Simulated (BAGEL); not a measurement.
# SiHF3 (SMILES F[SiH](F)F): HF/6-31G(d) (density fitting with qzvpp-jkfit, spherical functions)

What is the energy change on altering one bond length of SiHF3 at HF/6-31G* (density fitting with qzvpp-jkfit, spherical functions)? 

Program for the calculation: BAGEL 1.2.2.

18 further runs of the same task are left out: 1 that didn't finish, 17 set aside as unsound or not needed.

## 1. The system as given

SiHF3 has 5 atoms, charge 0, and is taken as a singlet. As SMILES, `F[SiH](F)F`. The shape is that of a PBE0-D4/def2-TZVP optimisation.

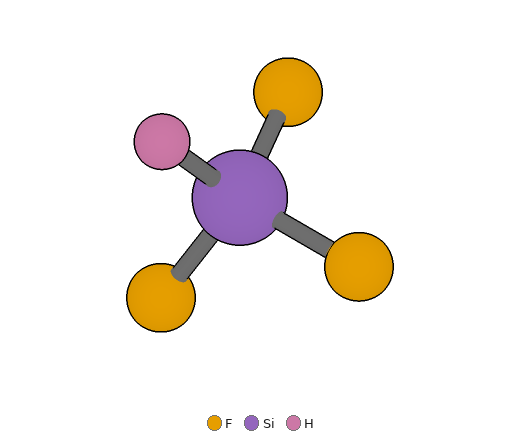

Viewed from a chosen angle; fluorine amber, silicon purple, hydrogen pink.

## 2. The energy at HF/6-31G(d) (density fitting with qzvpp-jkfit, spherical functions)

Input file hf.json:

```json
{ "bagel" : [

{
  "title" : "molecule",
  "basis" : "6-31gs.json",
  "df_basis" : "qzvpp-jkfit",
  "angstrom" : true,
  "geometry" : [
    { "atom" : "F", "xyz" : [      -0.447100,      -0.082200,       1.491300 ] },
    { "atom" : "Si", "xyz" : [       0.040700,       0.001700,      -0.001800 ] },
    { "atom" : "F", "xyz" : [      -0.597100,       1.281400,      -0.657200 ] },
    { "atom" : "F", "xyz" : [      -0.495900,      -1.263300,      -0.767200 ] },
    { "atom" : "H", "xyz" : [       1.499400,       0.062400,      -0.065100 ] }
  ]
},

{
  "title" : "hf"
},

{
  "title" : "print",
  "file" : "orbitals.molden",
  "orbitals" : true
}

]}
```

The basis set 6-31G* is read from a file made from the Basis Set Exchange's data (not shown).

Started as:

```sh
$ BAGEL_NUM_THREADS=1 BAGEL hf.json > hf.out
```

Log:

```text
* using 1 threads per process

  ===============================================================
  ===============================================================

  *** Geometry ***

  { "atom" : "F", "xyz" : [     -0.844897,     -0.155335,      2.818149 ] },
  { "atom" : "Si", "xyz" : [      0.076912,      0.003213,     -0.003402 ] },
  { "atom" : "F", "xyz" : [     -1.128355,      2.421495,     -1.241928 ] },
  { "atom" : "F", "xyz" : [     -0.937115,     -2.387291,     -1.449798 ] },
  { "atom" : "H", "xyz" : [      2.833455,      0.117919,     -0.123021 ] },

  Number of auxiliary basis functions:      377

  Since a DF basis is specified, we compute 2- and 3-index integrals:
    o Being stored without compression. Storage requirement is 0.012 GB

  Number of basis functions:       62
  Number of electrons      :       42

    * METHOD: MOLECULE                             0.12

  *** RHF ***

  === Nuclear Repulsion ===
   188.4078504027

      * DIIS with orbital gradients will be used.

  === RHF iteration (6-31gs.json) ===
      0       -587.74566053          0.03060418           0.03
      1       -587.91864679          0.01886367           0.03
      2       -588.01171468          0.00095152           0.03
      3       -588.01215642          0.00011203           0.03
      4       -588.01216334          0.00002377           0.03
      5       -588.01216369          0.00000486           0.03
      6       -588.01216371          0.00000119           0.03
      7       -588.01216371          0.00000012           0.03
      8       -588.01216371          0.00000006           0.03
      9       -588.01216371          0.00000001           0.03
     10       -588.01216371          0.00000000           0.03
    * SCF iteration converged.

    * Permanent dipole moment:
           (   -0.594442,    -0.024771,     0.026044) a.u.

    * METHOD: HF                                   0.43

    * METHOD: PRINT                                0.01

  ===============================================================
```

Run time: 0.68 s. Hardware: 1 thread of Arm Neoverse V1, shared host.

## 3. The distorted shape at the same level

Input file input.json:

```json
{ "bagel" : [

{
  "title" : "molecule",
  "basis" : "6-31gs.json",
  "df_basis" : "qzvpp-jkfit",
  "angstrom" : "true",
  "geometry" : [
    { "atom" : "F", "xyz" : [    0.196830,    1.435823,    2.409794 ] },
    { "atom" : "Si", "xyz" : [    0.684630,    1.519723,    0.916694 ] },
    { "atom" : "F", "xyz" : [    0.046830,    2.799423,    0.261294 ] },
    { "atom" : "F", "xyz" : [   -0.495900,   -1.263300,   -0.767200 ] },
    { "atom" : "H", "xyz" : [    2.143330,    1.580423,    0.853394 ] }
  ]
},
{ "title" : "hf" },
{ "title" : "print", "file" : "orbitals.molden", "orbitals" : "true" }

]}
```

The basis set 6-31G* is read from a file made from the Basis Set Exchange's data (not shown).

Started as:

```sh
$ BAGEL_NUM_THREADS=1 BAGEL input.json > input.out
```

Log:

```text
* using 1 threads per process

  ===============================================================
  ===============================================================

  *** Geometry ***

  { "atom" : "F", "xyz" : [      0.371955,      2.713312,      4.553851 ] },
  { "atom" : "Si", "xyz" : [      1.293763,      2.871860,      1.732301 ] },
  { "atom" : "F", "xyz" : [      0.088496,      5.290143,      0.493774 ] },
  { "atom" : "F", "xyz" : [     -0.937115,     -2.387291,     -1.449798 ] },
  { "atom" : "H", "xyz" : [      4.050307,      2.986567,      1.612681 ] },

  Number of auxiliary basis functions:      377

  Since a DF basis is specified, we compute 2- and 3-index integrals:
    o Being stored without compression. Storage requirement is 0.012 GB

  Number of basis functions:       62
  Number of electrons      :       42

    * METHOD: MOLECULE                             0.12

  *** RHF ***

  === Nuclear Repulsion ===
   151.1664114060

      * DIIS with orbital gradients will be used.

  === RHF iteration (6-31gs.json) ===
      0       -587.27392376          0.03343829           0.03
      1       -586.36537525          0.04235610           0.03
      2       -587.55578395          0.01537041           0.03
      3       -587.63306520          0.00810256           0.03
      4       -587.66923545          0.00299794           0.03
      5       -587.68241665          0.00142737           0.03
      6       -587.68833031          0.00053894           0.03
      7       -587.68867242          0.00015600           0.03
      8       -587.68870852          0.00004355           0.03
      9       -587.68870905          0.00001626           0.03
     10       -587.68870928          0.00000422           0.03
     11       -587.68870928          0.00000316           0.03
     12       -587.68870929          0.00000048           0.03
     13       -587.68870929          0.00000015           0.03
     14       -587.68870929          0.00000007           0.03
     15       -587.68870929          0.00000005           0.03
     16       -587.68870929          0.00000003           0.03
     17       -587.68870929          0.00000002           0.03
     18       -587.68870929          0.00000001           0.03
    * SCF iteration converged.

    * Permanent dipole moment:
           (   -1.754386,    -2.583287,    -1.516828) a.u.

    * METHOD: HF                                   0.67

    * METHOD: PRINT                                0.01

  ===============================================================
```

It took 0.95 s on 1 thread of Arm Neoverse V1, shared host.

## 4. Results

Level: HF/6-31G* (density fitting with qzvpp-jkfit, spherical functions).

| quantity | value |
| --- | --- |
| first shape: total energy | -588.01216 Eh |
| first shape: dipole moment | 1.51 D |
| first shape: HOMO energy | -15.25 eV |
| first shape: LUMO energy | 4.98 eV |
| first shape: HOMO–LUMO gap | 20.23 eV |
| distorted shape: total energy | -587.68871 Eh |
| distorted shape: dipole moment | 8.82 D |
| distorted shape: HOMO energy | -9.56 eV |
| distorted shape: LUMO energy | -2.59 eV |
| distorted shape: HOMO–LUMO gap | 6.96 eV |
| energy change with the Si2–F4 bond stretched from 1.573 to 3.460 Å | 8.802 eV |

One bond (distorted shape) is far stretched, which a spin-restricted single reference describes badly; a broken-symmetry solution may lie lower. With the Si2–F4 bond stretched from 1.573 to 3.460 Å the energy rises by 8.80 eV (203 kcal/mol). The first shape isn't relaxed at this level, so the change isn't measured from a minimum. A restricted reference can't describe the breaking bond well at this length.
